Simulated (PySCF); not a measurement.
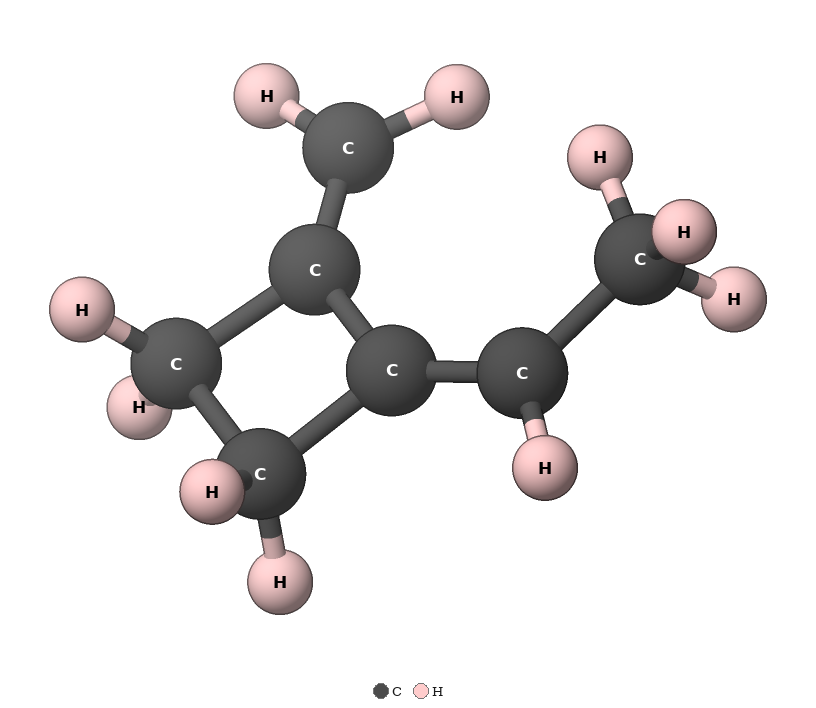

Simulated data, not a measurement (program: PySCF).

Q: Which formula does it have?

A: C7H10, 17 atoms: 7 carbon and 10 hydrogen.

Q: What is its SMILES?

A: C=C1CC/C1=C/C

Run time: the PBE0-D3(BJ)/def2-SVP geometry optimisation behind this (17 atoms in its input) took 56 s on one thread (processor not recorded).
